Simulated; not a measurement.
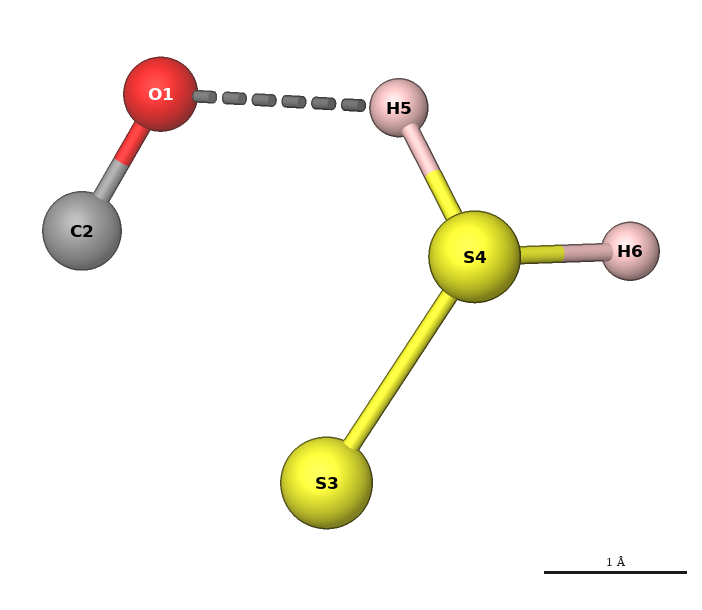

Broken lines mark hydrogen bonds. The computed structure is the end point of a PBE0-D4/def2-TZVP optimisation. No frequency run is at hand to confirm it as a minimum.

Give donor, acceptor, H···A distance and D–H···A angle of each hydrogen bond.

```csv
D–H···A,D–H (Å),H···A (Å),angle (°),kind
S4–H5···O1,1.37,2.34,132,intermolecular
```

Cost: the PBE0-D4/def2-TZVP run behind this (6 atoms in its input) took 43 s on 2 threads of Arm Neoverse V2. The host was shared with other jobs. The program was a development build.
